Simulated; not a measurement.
```xyz
12
Lattice="3.8950 0.0000 0.0000 0.0000 3.8950 0.0000 0.0000 0.0000 16.5143" Properties=species:S:1:pos:R:3 pbc="T T T"
Al    1.9475    1.9475    2.7526
Al    0.0000    0.0000   11.0098
Al    0.0000    0.0000    5.5046
Al    1.9475    1.9475   13.7617
Ga    0.0000    0.0000    0.0000
Ga    1.9475    1.9475    8.2572
P     1.9475    0.0000    6.8749
P     0.0000    1.9475   15.1321
P     1.9475    0.0000    1.3824
P     0.0000    1.9475    9.6394
P     0.0000    1.9475    4.1286
P     1.9475    0.0000   12.3858
```

Space group I-4m2; a structure generated by program, which may or may not match a known phase; computed pressure about −4 GPa in this cell.

These are results of an electronic-structure code, DFT LDA, scalar-relativistic, plane waves, PAW, not measurements.

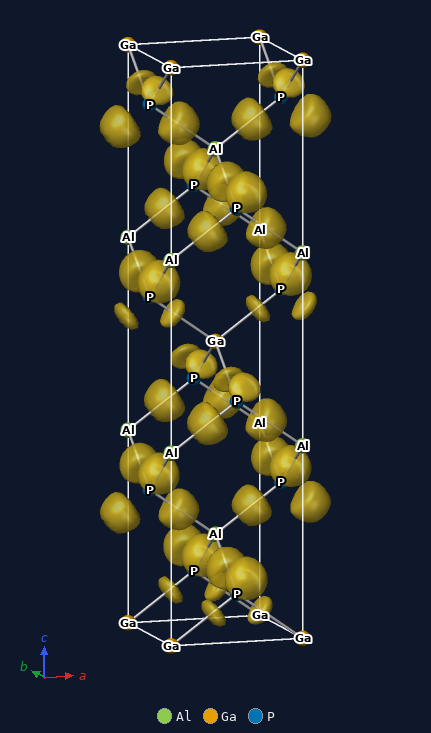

Al2GaP3. Isosurface of the electron localisation function at 0.85 (yellow), seen slightly off an axis. Core shells and regions of very low density are left out. Sticks mark near contacts.

In a PAW calculation such maps are meaningful between the atoms, not at the nuclei.

Q: Identify the bonds, lone pairs and shells in this picture.

A: The surface consists of 16 regions between bonded Al–P atoms (shared pairs) and eight lobes of the valence shell of P pointing towards Ga (polar bonds), counted in one cell of 12 atoms. Any copies at cell faces, edges or corners count once.

Values along some short contacts:
Al–P (2.38 Å): the ELF peaks at about 0.95 between the atoms (a shared electron pair). Ga–P (2.39 Å): the ELF peaks at about 0.90 in the valence shell of P, 0.9 Å from its nucleus, and is about 0.75 at the midpoint.

Q: What Bader charges does the calculation give?

A: Electrons move from Al and Ga towards P. Bader charges: Al +2.01, Ga +0.75 and P −2.01 to −1.38 e.

Time and hardware: the LDA single point behind this (6 atoms in its input) took 70 s on 4 threads of Arm Neoverse V2, with a peak memory of 0.92 GiB. Launch command: `dft run input.yaml --threads 4 --pin off --max-ram 8192MiB --backend cpu --events-out ev --progress --plain --runs-dir out`. The host was shared, and the program was a development build.
